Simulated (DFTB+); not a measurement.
## C$_{4}$H$_{6}$F$_{2}$: geometry relaxation (part 1 of 3)

C$_{4}$H$_{6}$F$_{2}$, SMILES FC(F)C1CC1, computed with GFN2-xTB, R-SCC, dispersion built in (DFTB+ 25.1).

The run did not end well. The geometry comes from this level: GFN2-xTB.

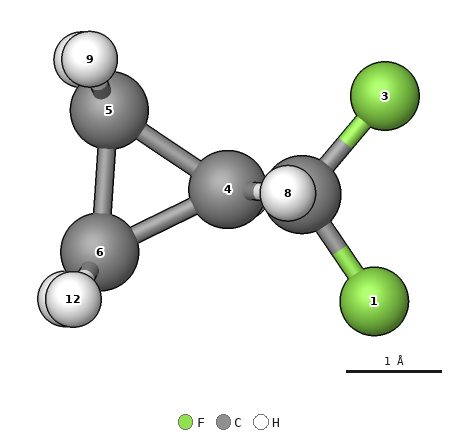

*The input geometry (ball-and-stick view, seen at a tilt; atoms are numbered from 1 in the order of the input).*

Bond lengths as drawn: C–C 1.49 to 1.50 Å, C–F 1.36 Å and C–H 1.08 to 1.10 Å.

Input file (dftb_in.hsd)
```
Geometry = xyzFormat {
  <<< "mol.xyz"
}

Driver = GeometryOptimisation {
  Optimiser = Rational {}
  MaxSteps = 200
  Convergence {
    GradElem = 1e-05
  }
  AppendGeometries = Yes
}

Hamiltonian = xTB {
  Method = "GFN2-xTB"
  Charge = 0
  SCCTolerance = 1e-08
}

Analysis {
  PrintForces = Yes
}

Options {
  WriteResultsTag = Yes
}

ParserOptions {
  ParserVersion = 14
}
```

File mol.xyz
```
12

F      0.574020    -2.339820     0.276200
C      0.960900    -1.048180     0.104860
F      2.065920    -0.891770     0.880760
C     -0.126710    -0.098900     0.513000
C     -0.128260     1.288260    -0.058830
C     -1.159120     0.300260    -0.499730
H      1.273040    -0.931410    -0.944780
H     -0.435710    -0.235450     1.541380
H     -0.427330     2.097690     0.587920
H      0.659200     1.552000    -0.748140
H     -1.081030    -0.115500    -1.492750
H     -2.174930     0.422830    -0.159890
```

Machine: 1 thread of Intel Xeon (Granite Rapids), 32 GiB of memory available, shared host.

Launched with:
```bash
dftb+ > dftb.out
```

Output
```
|  DFTB+ development version (commit: a23bfb2)

Reading input file 'dftb_in.hsd'
Parser version: 14

--------------------------------------------------------------------------------

Processed input in HSD format written to 'dftb_pin.hsd'

Starting initialization...
--------------------------------------------------------------------------------
OpenMP threads:              1
Chosen random seed:          541774508
Current stacksize:           unlimited
Mode:                        Geometry optimisation relaxation
Self consistent charges:     Yes
SCC-tolerance:                 0.100000E-07
Max. scc iterations:                    100
Shell resolved Hubbard:      Yes
Spin polarisation:           No
Nr. of up electrons:            18.000000
Nr. of down electrons:          18.000000
Periodic boundaries:         No
Electronic solver:           Relatively robust
Mixer:                       Broyden mixer
Mixing parameter:                  0.200000
Nr. of chrg. vec. in memory:            100
Max. SCC-cycles:                        100
Max. nr. of geometry steps:             200
tblite library version:      0.3.0
-> parametrization:          GFN2-xTB
-> repulsion:                Yes
-> dispersion:               Yes
-> halogen bonding:          No
-> electrostatics:           Yes
   -> isotropic:             Yes
   -> anisotropic:           Yes
   -> third-order:           Yes
Electronic temperature:              0.950045E-03 H      0.258520E-01 eV
Initial charges:             Set automatically (system chrg:   0.000E+00)
Included shells:             F:  s, p
                             C:  s, p
                             H:  s
Extra options:
                             Mulliken analysis
                             Force calculation
Force type                   original

--------------------------------------------------------------------------------

***  Geometry step: 0

 iSCC Total electronic   Diff electronic      SCC error
    1   -0.21151819E+02    0.00000000E+00    0.83298252E+00
    2   -0.21228348E+02   -0.21151819E+02    0.41301117E+00
    3   -0.21244600E+02   -0.76528718E-01    0.14389092E+00
    4   -0.21249699E+02   -0.16252446E-01    0.11797491E+00
    5   -0.21249704E+02   -0.50991045E-02    0.50494384E-01
    6   -0.21252305E+02   -0.47519631E-05    0.21695672E-01
    7   -0.21252317E+02   -0.26004402E-02    0.27033477E-02
    8   -0.21252330E+02   -0.12810589E-04    0.28130562E-02
    9   -0.21252424E+02   -0.12669509E-04    0.66739684E-03
   10   -0.21252439E+02   -0.93764688E-04    0.10912860E-03
   11   -0.21252438E+02   -0.14861014E-04    0.62642980E-04
   12   -0.21252438E+02    0.10815922E-05    0.23011131E-04
   13   -0.21252438E+02   -0.17605290E-06    0.13078740E-05
   14   -0.21252438E+02   -0.14202506E-07    0.75476564E-06
   15   -0.21252438E+02   -0.92634096E-08    0.97438094E-07
   16   -0.21252438E+02    0.97746415E-08    0.39138009E-07
   17   -0.21252438E+02   -0.10167938E-08    0.19404869E-07
   18   -0.21252438E+02    0.10861214E-08    0.16463626E-08

Total Energy:                      -21.0678394823 H         -573.2851 eV
Extrapolated to 0K:                -21.0678394823 H         -573.2851 eV
Total Mermin free energy:          -21.0678394823 H         -573.2851 eV
Force related energy:              -21.0678394823 H         -573.2851 eV

total energy  -2.1067839E+01 H       energy change -2.1067839E+01 H
gradient norm  3.9430558E-04 H/a0    max. gradient  2.0171511E-04 H/a0
step length    0.0000000E+00 a0      max. step      0.0000000E+00 a0

--------------------------------------------------------------------------------

***  Geometry step: 1

 iSCC Total electronic   Diff electronic      SCC error
    1   -0.21252422E+02    0.00000000E+00    0.82432281E-04
    2   -0.21252421E+02    0.16161383E-04    0.70922542E-04
    3   -0.21252421E+02    0.24690203E-06    0.35534594E-04
    4   -0.21252421E+02    0.56626607E-06    0.11274916E-04
    5   -0.21252421E+02    0.32123480E-06    0.11248823E-05
    6   -0.21252421E+02   -0.24888802E-07    0.41135903E-06
    7   -0.21252421E+02   -0.37250238E-08    0.12826741E-06
    8   -0.21252421E+02   -0.13081813E-07    0.40179753E-07
    9   -0.21252421E+02   -0.82043528E-09    0.20555133E-07
   10   -0.21252421E+02   -0.69562134E-11    0.40630828E-08

Total Energy:                      -21.0678395836 H         -573.2851 eV
Extrapolated to 0K:                -21.0678395836 H         -573.2851 eV
Total Mermin free energy:          -21.0678395836 H         -573.2851 eV
Force related energy:              -21.0678395836 H         -573.2851 eV

total energy  -2.1067840E+01 H       energy change -1.0124398E-07 H
gradient norm  1.7404402E-04 H/a0    max. gradient  6.5677670E-05 H/a0
step length    3.9430558E-04 a0      max. step      2.0171511E-04 a0

--------------------------------------------------------------------------------

***  Geometry step: 2

 iSCC Total electronic   Diff electronic      SCC error
    1   -0.21252400E+02    0.00000000E+00    0.60064696E-04
    2   -0.21252400E+02    0.20406292E-04    0.48373474E-04
    3   -0.21252399E+02    0.21032676E-06    0.27379331E-04
    4   -0.21252399E+02    0.50811049E-06    0.11864995E-04
    5   -0.21252399E+02    0.38547688E-06    0.13905374E-05
    6   -0.21252399E+02    0.54400751E-08    0.35297032E-06
    7   -0.21252399E+02   -0.45746908E-08    0.16937719E-06
    8   -0.21252399E+02   -0.29404497E-08    0.23478986E-07
    9   -0.21252399E+02   -0.37931613E-08    0.17977865E-07
   10   -0.21252399E+02   -0.33735859E-09    0.47370898E-08

Total Energy:                      -21.0678396228 H         -573.2851 eV
Extrapolated to 0K:                -21.0678396228 H         -573.2851 eV
Total Mermin free energy:          -21.0678396228 H         -573.2851 eV
Force related energy:              -21.0678396228 H         -573.2851 eV

total energy  -2.1067840E+01 H       energy change -3.9239964E-08 H
gradient norm  1.3138986E-04 H/a0    max. gradient  4.9862950E-05 H/a0
step length    3.1535656E-04 a0      max. step      1.2410169E-04 a0

--------------------------------------------------------------------------------

***  Geometry step: 3

 iSCC Total electronic   Diff electronic      SCC error
    1   -0.21252394E+02    0.00000000E+00    0.16764530E-04
    2   -0.21252394E+02    0.51132400E-05    0.13044474E-04
    3   -0.21252394E+02    0.18173711E-07    0.40921143E-05
    4   -0.21252394E+02    0.11925990E-06    0.83078946E-06
    5   -0.21252394E+02    0.52047962E-07    0.29203563E-06
    6   -0.21252394E+02   -0.61557657E-08    0.85250467E-07
    7   -0.21252394E+02   -0.42217145E-08    0.30438754E-07
    8   -0.21252394E+02    0.49436011E-09    0.56722851E-08

Total Energy:                      -21.0678396379 H         -573.2851 eV
Extrapolated to 0K:                -21.0678396379 H         -573.2851 eV
Total Mermin free energy:          -21.0678396379 H         -573.2851 eV
Force related energy:              -21.0678396379 H         -573.2851 eV

total energy  -2.1067840E+01 H       energy change -1.5134788E-08 H
gradient norm  1.0786171E-04 H/a0    max. gradient  3.8747456E-05 H/a0
step length    1.3138986E-04 a0      max. step      4.9862950E-05 a0

--------------------------------------------------------------------------------

***  Geometry step: 4

 iSCC Total electronic   Diff electronic      SCC error
    1   -0.21252359E+02    0.00000000E+00    0.12750145E-03
    2   -0.21252359E+02    0.35020708E-04    0.10010906E-03
    3   -0.21252358E+02    0.18781119E-06    0.22956521E-04
    4   -0.21252357E+02    0.87053566E-06    0.67284519E-05
    5   -0.21252357E+02    0.38751452E-06    0.19392515E-05
    6   -0.21252357E+02   -0.29157494E-07    0.62201757E-06
    7   -0.21252357E+02   -0.38603531E-07    0.22657217E-06
    8   -0.21252357E+02    0.10577139E-09    0.57071412E-07
    9   -0.21252357E+02   -0.19589343E-08    0.26142895E-07
   10   -0.21252357E+02   -0.59543126E-09    0.91920611E-08

Total Energy:                      -21.0678396917 H         -573.2851 eV
Extrapolated to 0K:                -21.0678396917 H         -573.2851 eV
Total Mermin free energy:          -21.0678396917 H         -573.2851 eV
Force related energy:              -21.0678396917 H         -573.2851 eV

total energy  -2.1067840E+01 H       energy change -5.3751112E-08 H
gradient norm  1.0039485E-04 H/a0    max. gradient  4.1185154E-05 H/a0
step length    8.2996414E-04 a0      max. step      2.9903538E-04 a0

--------------------------------------------------------------------------------

***  Geometry step: 5

 iSCC Total electronic   Diff electronic      SCC error
    1   -0.21252361E+02    0.00000000E+00    0.13165149E-04
    2   -0.21252361E+02   -0.38774158E-05    0.11240587E-04
    3   -0.21252361E+02   -0.43872859E-07    0.50124246E-05
    4   -0.21252361E+02   -0.12619810E-06    0.10816468E-05
    5   -0.21252361E+02   -0.63667436E-07    0.28917759E-06
    6   -0.21252361E+02   -0.35831249E-09    0.69357734E-07
    7   -0.21252361E+02    0.17789503E-09    0.29489412E-07
    8   -0.21252361E+02   -0.79856832E-09    0.63732693E-08

Total Energy:                      -21.0678396997 H         -573.2851 eV
Extrapolated to 0K:                -21.0678396997 H         -573.2851 eV
Total Mermin free energy:          -21.0678396997 H         -573.2851 eV
Force related energy:              -21.0678396997 H         -573.2851 eV

total energy  -2.1067840E+01 H       energy change -7.9921065E-09 H
gradient norm  7.2960588E-05 H/a0    max. gradient  2.8101023E-05 H/a0
step length    1.0039485E-04 a0      max. step      4.1185154E-05 a0

--------------------------------------------------------------------------------

***  Geometry step: 6

 iSCC Total electronic   Diff electronic      SCC error
    1   -0.21252364E+02    0.00000000E+00    0.82668522E-05
    2   -0.21252364E+02   -0.25239738E-05    0.63423238E-05
    3   -0.21252364E+02   -0.31690412E-07    0.21597076E-05
    4   -0.21252364E+02   -0.94710956E-07    0.58948956E-06
    5   -0.21252364E+02   -0.43788422E-07    0.97708782E-07
    6   -0.21252364E+02   -0.11395542E-08    0.45301523E-07
    7   -0.21252364E+02    0.12464163E-08    0.53006950E-08

Total Energy:                      -21.0678397049 H         -573.2851 eV
Extrapolated to 0K:                -21.0678397049 H         -573.2851 eV
Total Mermin free energy:          -21.0678397049 H         -573.2851 eV
Force related energy:              -21.0678397049 H         -573.2851 eV

total energy  -2.1067840E+01 H       energy change -5.2085269E-09 H
gradient norm  6.8328382E-05 H/a0    max. gradient  2.7311780E-05 H/a0
step length    7.2960588E-05 a0      max. step      2.8101023E-05 a0

--------------------------------------------------------------------------------

***  Geometry step: 7

 iSCC Total electronic   Diff electronic      SCC error
    1   -0.21252366E+02    0.00000000E+00    0.81633350E-05
    2   -0.21252366E+02   -0.19038799E-05    0.65052484E-05
    3   -0.21252366E+02   -0.21587418E-07    0.16320035E-05
    4   -0.21252366E+02   -0.73066392E-07    0.40170602E-06
    5   -0.21252366E+02   -0.26563537E-07    0.94290832E-07
    6   -0.21252366E+02    0.79834450E-09    0.27531828E-07
    7   -0.21252366E+02    0.98111030E-09    0.94823613E-08

Total Energy:                      -21.0678397095 H         -573.2851 eV
Extrapolated to 0K:                -21.0678397095 H         -573.2851 eV
Total Mermin free energy:          -21.0678397095 H         -573.2851 eV
Force related energy:              -21.0678397095 H         -573.2851 eV

total energy  -2.1067840E+01 H       energy change -4.6518842E-09 H
gradient norm  6.5731417E-05 H/a0    max. gradient  2.7275599E-05 H/a0
step length    6.8328382E-05 a0      max. step      2.7311780E-05 a0

--------------------------------------------------------------------------------

***  Geometry step: 8

 iSCC Total electronic   Diff electronic      SCC error
    1   -0.21252368E+02    0.00000000E+00    0.77012779E-05
    2   -0.21252368E+02   -0.14204340E-05    0.61355417E-05
    3   -0.21252368E+02   -0.15519021E-07    0.14224110E-05
    4   -0.21252368E+02   -0.56602062E-07    0.30744684E-06
    5   -0.21252368E+02   -0.15491047E-07    0.76135613E-07
    6   -0.21252368E+02    0.12845263E-08    0.24290896E-07
    7   -0.21252368E+02    0.94935970E-09    0.90033043E-08

Total Energy:                      -21.0678397137 H         -573.2851 eV
Extrapolated to 0K:                -21.0678397137 H         -573.2851 eV
Total Mermin free energy:          -21.0678397137 H         -573.2851 eV
Force related energy:              -21.0678397137 H         -573.2851 eV

total energy  -2.1067840E+01 H       energy change -4.1911186E-09 H
gradient norm  6.3958223E-05 H/a0    max. gradient  2.7244235E-05 H/a0
step length    6.5731417E-05 a0      max. step      2.7275599E-05 a0

--------------------------------------------------------------------------------

***  Geometry step: 9

 iSCC Total electronic   Diff electronic      SCC error
    1   -0.21252369E+02    0.00000000E+00    0.72309842E-05
    2   -0.21252369E+02   -0.10544557E-05    0.57587908E-05
    3   -0.21252369E+02   -0.11152732E-07    0.12224004E-05
    4   -0.21252369E+02   -0.43000586E-07    0.25395365E-06
    5   -0.21252369E+02   -0.91922949E-08    0.69578156E-07
    6   -0.21252369E+02    0.13483117E-08    0.19927715E-07
    7   -0.21252369E+02    0.89571728E-09    0.75543880E-08

Total Energy:                      -21.0678397177 H         -573.2851 eV
Extrapolated to 0K:                -21.0678397177 H         -573.2851 eV
Total Mermin free energy:          -21.0678397177 H         -573.2851 eV
Force related energy:              -21.0678397177 H         -573.2851 eV

total energy  -2.1067840E+01 H       energy change -3.9907100E-09 H
gradient norm  6.2630687E-05 H/a0    max. gradient  2.7219209E-05 H/a0
step length    6.3958223E-05 a0      max. step      2.7244235E-05 a0

--------------------------------------------------------------------------------

[... 181 further geometry steps ...]

***  Geometry step: 191
```

Timing: the DFTB+ run behind this (12 atoms in its input) lasted 1 s of wall time on one thread of Intel Xeon 6975P-C (Granite Rapids). The machine was shared, so the time is rough.
